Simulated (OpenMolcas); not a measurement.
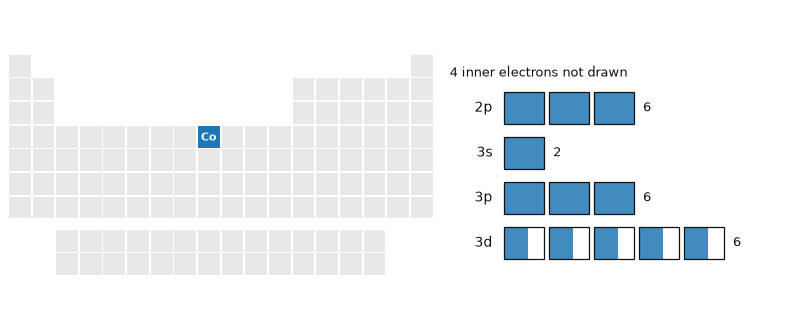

Left, the place of cobalt in the periodic table; right, the outer shells of the leading configuration of the lowest level: a box for each of the 2l + 1 orbitals, shaded by the share of the shell that is filled, with the electron count at the right.

Multiconfigurational calculation: Co³⁺ complex (part 1 of 2)

System: Co³⁺ with 6 ligands (F; tetragonal octahedron, 1.92 Å), neutralised by 6 outer point charges of +0.5 e, whose field is part of the energies.
Method: state-averaged CASSCF, active space 6 electrons in the shell 3d, basis ANO-RCC-VTZP on the metal and ANO-RCC-VDZP on the ligands, DKH2 scalar Hamiltonian, spin-orbit coupling by RASSI with atomic mean-field integrals (OpenMolcas).

The input:
```
&GATEWAY
Coord
7

Co 0.0 0.0 0.0
F 1.920000 0.000000 0.000000
F 0.000000 1.920000 0.000000
F -1.920000 0.000000 0.000000
F 0.000000 -1.920000 0.000000
F 0.000000 0.000000 2.196480
F 0.000000 0.000000 -2.196480
Basis=Co.ANO-RCC-VTZP,F.ANO-RCC-VDZP
Group=XYZ
NoMove
AngMom=0.0 0.0 0.0
AMFI
RICD
XField
3 Angstrom 0
5.120000 0.000000 0.000000 0.500000
0.000000 5.120000 0.000000 0.500000
0.000000 0.000000 5.396480 0.500000
&SEWARD
&RASSCF
FileOrb=start.orb
Symmetry=1
Spin=5
nActEl=6 0 0
Inactive=18 21
Ras2=5 0
CIRoot=5 5 1
SDav=5
CIMx=300
Iter=150 100
PrWF=0.3
OrbListing=Nothing
MaxOrb=0
LevShft=1.0
>>> COPY $Project.JobIph JOB001
&RASSCF
FileOrb=start.orb
Symmetry=1
Spin=3
nActEl=6 0 0
Inactive=18 21
Ras2=5 0
CIRoot=45 45 1
SDav=45
CIMx=300
Iter=150 100
PrWF=0.3
OrbListing=Nothing
MaxOrb=0
LevShft=1.0
>>> COPY $Project.JobIph JOB002
&RASSCF
FileOrb=start.orb
Symmetry=1
Spin=1
nActEl=6 0 0
Inactive=18 21
Ras2=5 0
CIRoot=50 50 1
SDav=50
CIMx=300
Iter=150 100
PrWF=0.3
OrbListing=Nothing
MaxOrb=0
LevShft=1.0
>>> COPY $Project.JobIph JOB003
&RASSI
NrOfJobIphs=3 5 45 50
1 2 3 4 5
1 2 3 4 5 6 7 8 9 10 11 12 13 14 15 16 17 18 19 20 21 22 23 24 25 26 27
28 29 30 31 32 33 34 35 36 37 38 39 40 41 42 43 44 45
1 2 3 4 5 6 7 8 9 10 11 12 13 14 15 16 17 18 19 20 21 22 23 24 25 26 27
28 29 30 31 32 33 34 35 36 37 38 39 40 41 42 43 44 45 46 47 48 49 50
IphNames
JOB001
JOB002
JOB003
EJob
SpinOrbit
DIPRint=1.0
SOCoupling=1000.0
Subsets=2
Property=9
'ANGMOM' 1 'ANGMOM' 2 'ANGMOM' 3 'MLTPL  1' 1 'MLTPL  1' 2 'MLTPL  1' 3
'AMFI' 1 'AMFI' 2 'AMFI' 3
SOProperty=3
'ANGMOM' 1 'ANGMOM' 2 'ANGMOM' 3
```

The file start.orb holds starting orbitals from an earlier step. A driver script formed the levels outside the program, from RASSI's spin-orbit matrix and the active-space energies, averaged over the components of each term or state.

Launched with:
```bash
OMP_NUM_THREADS=1 MOLCAS_MEM=2457 MOLCAS_PROJECT=a pymolcas a.inp > a.log  # once for each step of the input, in one work folder
```

Log (extracts):
```
--- SEWARD ---
Basis set label: CO.ANO-RCC...6S5P3D2F1G.

      Electronic valence basis set:
      ------------------
      Associated Effective Charge  27.000000 au
      Associated Actual Charge     27.000000 au
      Nuclear Model: Point charge

      Shell  nPrim  nBasis  Cartesian Spherical Contaminant
         s      21       6        X
         p      15       5        X
         d      10       3                 X
         f       6       2                 X
         g       4       1                 X
                  Relativistic Douglas-Kroll-Hess integrals:
                    - DKH order of Hamiltonian: 2
                    - DKH order of Properties : 0
                  Atomic mean-field integrals
--- RASSCF ---
Wave function specifications:
      -----------------------------

      Number of closed shell electrons          78
      Number of electrons in active shells       6
      Max number of holes in RAS1 space          0
      Max nr of electrons in RAS3 space          0
      Number of inactive orbitals               39
      Number of active orbitals                  5
      Number of secondary orbitals              99
      Spin quantum number                      2.0
      State symmetry                             1
Orbital specifications:
      -----------------------

      Symmetry species                           1   2
                                                ag  au
      Frozen orbitals                            0   0
      Inactive orbitals                         18  21
      Active orbitals                            5   0
      RAS1 orbitals                              0   0
      RAS2 orbitals                              5   0
      RAS3 orbitals                              0   0
      Secondary orbitals                        49  50
      Deleted orbitals                           0   0
      Number of basis functions                 72  71
      Number of CSFs                             5
      Number of root(s) required                 5
      Iter CI   SX   CI       RASSCF       Energy    max ROT     max BLB   max BLB  Level Ln srch  Step   QN
          iter iter root      energy       change     param      element    value   shift minimum  type update
 Nr of preliminary CI iterations:   1
      Total energies have been shifted. Add                -1000.00 au
        1   1   12    0  -988.92302954    0.00E+00  -8.67E-02   23  29 1  4.75E-01*  1.61   0.00    SX    NO
        2   1   14    0  -989.85771925   -9.35E-01*  5.71E-02    9  22 2  1.18E-01*  1.15   0.00    SX    NO
        3   1   13    0  -989.99770503   -1.40E-01*  3.16E-02    6  34 2  5.19E-02*  1.01   0.00    SX    NO
        4   1   12    0  -990.01755806   -1.99E-02* -1.61E-02   15  64 1  2.35E-02*  0.97   0.00    SX    NO
        5   1   12    0  -990.02231173   -4.75E-03* -1.53E-02   21  24 2  1.24E-02*  0.95   2.03    LS   YES
        6   1   12    0  -990.02395902   -1.65E-03* -2.59E-03   19  25 1 -5.51E-03*  0.93   1.08    QN   YES
        7   1   11    0  -990.02425372   -2.95E-04* -2.12E-03    6  34 2 -4.08E-03*  0.94   1.83    LS   YES
        8   1   10    0  -990.02433000   -7.63E-05* -8.94E-04    6  34 2 -3.21E-03*  0.94   1.01    QN   YES
        9   1   10    0  -990.02437199   -4.20E-05*  9.02E-04    6  34 2  1.65E-03*  0.93   1.30    QN   YES
       10   1    9    0  -990.02438425   -1.23E-05* -4.22E-04    6  34 2  7.16E-04*  0.93   1.31    QN   YES
       11   1    8    0  -990.02438671   -2.47E-06*  2.07E-04   18  30 1 -2.59E-04*  0.93   1.33    QN   YES
       12   1    8    0  -990.02438718   -4.73E-07*  1.14E-04   18  30 1 -1.44E-04*  0.93   1.35    QN   YES
       13   1    7    0  -990.02438730   -1.11E-07*  7.37E-05   18  30 1 -8.77E-05   0.93   1.43    QN   YES
       14   1    7    0  -990.02438733   -3.26E-08* -4.36E-05   18  30 1 -5.04E-05   0.93   1.39    QN   YES
       15   1    6    0  -990.02438734   -9.05E-09  -2.65E-05   18  30 1 -2.62E-05   0.93   1.45    QN   YES
      Convergence after 15 iterations
       16   1    6    0  -990.02438734   -2.92E-09  -2.65E-05   18  30 1 -1.04E-05   0.93   1.45    QN   YES
      Natural orbitals and occupation numbers for root  1
      sym 1:   1.000000   1.000000   1.000000   2.000000   1.000000
      Natural orbitals and occupation numbers for root  2
      sym 1:   1.000000   2.000000   1.000000   1.000000   1.000000
      Natural orbitals and occupation numbers for root  3
      sym 1:   2.000000   1.000000   1.000000   1.000000   1.000000
::    RASSCF root number  1 Total energy:  -1990.04140954
::    RASSCF root number  2 Total energy:  -1990.04140954
::    RASSCF root number  3 Total energy:  -1990.03377424
::    RASSCF root number  4 Total energy:  -1990.01839720
::    RASSCF root number  5 Total energy:  -1989.98694619
--- RASSCF ---
Wave function specifications:
      -----------------------------

      Number of closed shell electrons          78
      Number of electrons in active shells       6
      Max number of holes in RAS1 space          0
      Max nr of electrons in RAS3 space          0
      Number of inactive orbitals               39
      Number of active orbitals                  5
      Number of secondary orbitals              99
      Spin quantum number                      1.0
      State symmetry                             1
Orbital specifications:
      -----------------------

      Symmetry species                           1   2
                                                ag  au
      Frozen orbitals                            0   0
      Inactive orbitals                         18  21
      Active orbitals                            5   0
      RAS1 orbitals                              0   0
      RAS2 orbitals                              5   0
      RAS3 orbitals                              0   0
      Secondary orbitals                        49  50
      Deleted orbitals                           0   0
      Number of basis functions                 72  71
      Number of CSFs                            45
      Number of root(s) required                45
      Iter CI   SX   CI       RASSCF       Energy    max ROT     max BLB   max BLB  Level Ln srch  Step   QN
          iter iter root      energy       change     param      element    value   shift minimum  type update
 Nr of preliminary CI iterations:   1
      Total energies have been shifted. Add                -1000.00 au
        1   1    9    0  -989.85584693    0.00E+00  -1.52E-02   19  25 1 -2.17E-02*  0.94   0.00    SX    NO
        2   1   10    0  -989.85757514   -1.73E-03*  1.14E-02   11  23 1 -1.03E-02*  0.94   0.00    SX    NO
        3   1   10    0  -989.85811198   -5.37E-04* -6.06E-03   11  23 1 -5.49E-03*  0.94   0.00    SX    NO
        4   1    9    0  -989.85830276   -1.91E-04* -4.07E-03   11  23 1 -3.70E-03*  0.94   0.00    SX    NO
        5   1    9    0  -989.85837408   -7.13E-05* -5.99E-03   11  23 1 -2.15E-03*  0.93   2.50    LS   YES
        6   1    9    0  -989.85841554   -4.15E-05*  4.71E-04    7  34 2  2.15E-03*  0.93   1.05    QN   YES
        7   1    8    0  -989.85841892   -3.38E-06*  1.03E-04    9  33 2 -5.07E-04*  0.93   0.83    QN   YES
        8   1    8    0  -989.85841951   -5.82E-07*  9.93E-05   10  24 1 -2.77E-04*  0.93   1.96    LS   YES
        9   1    8    0  -989.85841953   -2.11E-08*  4.68E-05    7  34 2  4.13E-04*  0.93   0.54    QN   YES
       10   1    7    0  -989.85841968   -1.55E-07* -5.07E-05   10  24 1 -1.01E-04*  0.93   1.24    QN   YES
       11   1    6    0  -989.85841970   -1.88E-08* -2.64E-05   10  24 1 -3.47E-05   0.93   1.35    QN   YES
       12   1    6    0  -989.85841971   -4.17E-09  -1.03E-05   10  30 1 -1.82E-05   0.93   1.42    QN   YES
      Convergence after 12 iterations
       13   1    6    0  -989.85841971   -1.11E-09  -1.03E-05   10  30 1 -1.02E-05   0.93   1.42    QN   YES
      Natural orbitals and occupation numbers for root  1
      sym 1:   1.902139   1.900455   0.066688   1.074592   1.056126
      Natural orbitals and occupation numbers for root  2
      sym 1:   1.902139   1.074592   0.066688   1.056126   1.900455
      Natural orbitals and occupation numbers for root  3
      sym 1:   1.241175   1.729657   0.299093   1.729657   1.000417
::    RASSCF root number  1 Total energy:  -1989.96765307
::    RASSCF root number  2 Total energy:  -1989.96765307
::    RASSCF root number  3 Total energy:  -1989.95288002
::    RASSCF root number  4 Total energy:  -1989.94734098
::    RASSCF root number  5 Total energy:  -1989.94419631
::    RASSCF root number  6 Total energy:  -1989.93507040
::    RASSCF root number  7 Total energy:  -1989.93507040
::    RASSCF root number  8 Total energy:  -1989.92685134
::    RASSCF root number  9 Total energy:  -1989.92685134
::    RASSCF root number 10 Total energy:  -1989.91574645
::    RASSCF root number 11 Total energy:  -1989.91574645
::    RASSCF root number 12 Total energy:  -1989.91309976
::    RASSCF root number 13 Total energy:  -1989.91240450
::    RASSCF root number 14 Total energy:  -1989.91033452
::    RASSCF root number 15 Total energy:  -1989.90949052
::    RASSCF root number 16 Total energy:  -1989.90042582
::    RASSCF root number 17 Total energy:  -1989.90042582
::    RASSCF root number 18 Total energy:  -1989.89215440
::    RASSCF root number 19 Total energy:  -1989.89215440
::    RASSCF root number 20 Total energy:  -1989.89013950
::    RASSCF root number 21 Total energy:  -1989.88980238
::    RASSCF root number 22 Total energy:  -1989.88773193
::    RASSCF root number 23 Total energy:  -1989.88413087
::    RASSCF root number 24 Total energy:  -1989.88413087
::    RASSCF root number 25 Total energy:  -1989.86884500
::    RASSCF root number 26 Total energy:  -1989.86776587
::    RASSCF root number 27 Total energy:  -1989.86704555
::    RASSCF root number 28 Total energy:  -1989.86070647
::    RASSCF root number 29 Total energy:  -1989.85718718
::    RASSCF root number 30 Total energy:  -1989.85718718
--- RASSCF ---
Wave function specifications:
      -----------------------------

      Number of closed shell electrons          78
      Number of electrons in active shells       6
      Max number of holes in RAS1 space          0
      Max nr of electrons in RAS3 space          0
      Number of inactive orbitals               39
      Number of active orbitals                  5
      Number of secondary orbitals              99
      Spin quantum number                      0.0
      State symmetry                             1
Orbital specifications:
      -----------------------

      Symmetry species                           1   2
                                                ag  au
      Frozen orbitals                            0   0
      Inactive orbitals                         18  21
      Active orbitals                            5   0
      RAS1 orbitals                              0   0
      RAS2 orbitals                              5   0
      RAS3 orbitals                              0   0
      Secondary orbitals                        49  50
      Deleted orbitals                           0   0
      Number of basis functions                 72  71
      Number of CSFs                            50
      Number of root(s) required                50
      Iter CI   SX   CI       RASSCF       Energy    max ROT     max BLB   max BLB  Level Ln srch  Step   QN
          iter iter root      energy       change     param      element    value   shift minimum  type update
 Nr of preliminary CI iterations:   1
      Total energies have been shifted. Add                -1000.00 au
        1   1    9    0  -989.77683171    0.00E+00  -5.25E-03   19  25 1 -1.08E-02*  0.93   0.00    SX    NO
        2   1   10    0  -989.77733290   -5.01E-04*  3.83E-03    7  34 2 -4.06E-03*  0.93   0.00    SX    NO
        3   1   10    0  -989.77750638   -1.73E-04* -2.14E-03   19  25 1 -2.73E-03*  0.92   0.00    SX    NO
        4   1    9    0  -989.77757295   -6.66E-05* -1.44E-03   12  19 1 -1.26E-03*  0.92   0.00    SX    NO
        5   1    9    0  -989.77759953   -2.66E-05* -2.14E-03   19  25 1 -8.66E-04*  0.92   2.50    LS   YES
        6   1    9    0  -989.77761664   -1.71E-05* -3.34E-04    7  34 2  1.11E-03*  0.92   1.14    QN   YES
        7   1    8    0  -989.77761801   -1.38E-06* -7.31E-05    9  33 2 -3.23E-04*  0.92   0.85    QN   YES
        8   1    7    0  -989.77761826   -2.46E-07* -4.28E-05   10  24 1 -1.79E-04*  0.92   1.58    LS   YES
        9   1    7    0  -989.77761829   -3.09E-08*  6.61E-05    7  34 2  1.66E-04*  0.92   0.87    QN   YES
       10   1    7    0  -989.77761834   -4.89E-08* -4.36E-05   10  24 1 -6.44E-05   0.92   1.57    QN   YES
       11   1    6    0  -989.77761835   -1.12E-08* -8.40E-06   15  30 1 -1.50E-05   0.92   1.14    QN   YES
       12   1    5    0  -989.77761835   -1.32E-09  -8.09E-06   10  30 1 -1.08E-05   0.92   1.81    QN   YES
      Convergence after 12 iterations
       13   1    5    0  -989.77761835   -5.50E-10  -8.09E-06   15  30 1 -4.46E-06   0.92   1.81    QN   YES
      Natural orbitals and occupation numbers for root  1
      sym 1:   0.110294   1.943919   1.945462   0.056407   1.943919
      Natural orbitals and occupation numbers for root  2
      sym 1:   0.061352   1.962665   1.016429   1.005393   1.954162
      Natural orbitals and occupation numbers for root  3
      sym 1:   1.954162   1.016429   1.005393   0.061352   1.962665
::    RASSCF root number  1 Total energy:  -1989.93755433
::    RASSCF root number  2 Total energy:  -1989.91584863
::    RASSCF root number  3 Total energy:  -1989.91584863
::    RASSCF root number  4 Total energy:  -1989.89855368
::    RASSCF root number  5 Total energy:  -1989.88906615
::    RASSCF root number  6 Total energy:  -1989.88608599
::    RASSCF root number  7 Total energy:  -1989.88059212
::    RASSCF root number  8 Total energy:  -1989.88059212
::    RASSCF root number  9 Total energy:  -1989.87873968
::    RASSCF root number 10 Total energy:  -1989.87126437
::    RASSCF root number 11 Total energy:  -1989.86346905
::    RASSCF root number 12 Total energy:  -1989.86346905
::    RASSCF root number 13 Total energy:  -1989.85511258
::    RASSCF root number 14 Total energy:  -1989.85016050
::    RASSCF root number 15 Total energy:  -1989.84886304
::    RASSCF root number 16 Total energy:  -1989.83891218
::    RASSCF root number 17 Total energy:  -1989.83891218
::    RASSCF root number 18 Total energy:  -1989.83885890
::    RASSCF root number 19 Total energy:  -1989.83607868
::    RASSCF root number 20 Total energy:  -1989.82933847
::    RASSCF root number 21 Total energy:  -1989.82899129
::    RASSCF root number 22 Total energy:  -1989.82899129
::    RASSCF root number 23 Total energy:  -1989.82231020
::    RASSCF root number 24 Total energy:  -1989.81684628
::    RASSCF root number 25 Total energy:  -1989.81684628
::    RASSCF root number 26 Total energy:  -1989.80374499
::    RASSCF root number 27 Total energy:  -1989.79111960
::    RASSCF root number 28 Total energy:  -1989.78715282
::    RASSCF root number 29 Total energy:  -1989.78594176
::    RASSCF root number 30 Total energy:  -1989.78594176
```

(Continued in part 2.) Outcome of the run: converged.

Cost: the OpenMolcas run behind this (7 atoms in its input) needed 46 s of wall time on one thread of Arm Neoverse V2. The host was shared, so the time is rough.
